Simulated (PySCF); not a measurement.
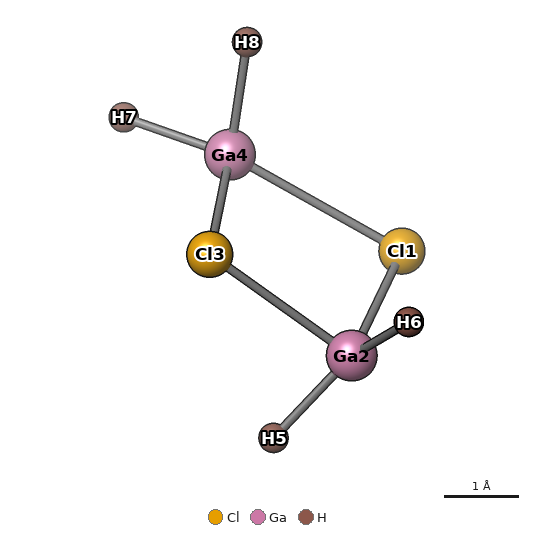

Orthographic view. Atoms fade into the background with distance from the viewer. Geometry: a frame of a GFN2-xTB molecular-dynamics simulation, not a minimum.

Write a Z-matrix (Å, degrees) in the order of the atom numbers, with these reference atoms: 2 to 1; 3 to 2, 1; 4 to 3, 2, 1; 5 to 2, 1, 4; 6 to 2, 5, 3; 7 to 4, 3, 2; 8 to 4, 7, 3.

```
Cl 
Ga   1   2.286
Cl   2   2.417   1    90.8
Ga   3   2.282   2    95.8   1     9.0
H    2   1.596   1   117.6   4    77.0
H    2   1.630   5   135.9   3    90.7
H    4   1.719   3   115.6   2   143.3
H    4   1.676   7    90.9   3  -107.4
```

Cost: the PBE0/pcSseg-1 NMR shielding run behind this (8 atoms in its input) took 36 s of wall time on one thread (processor not recorded).
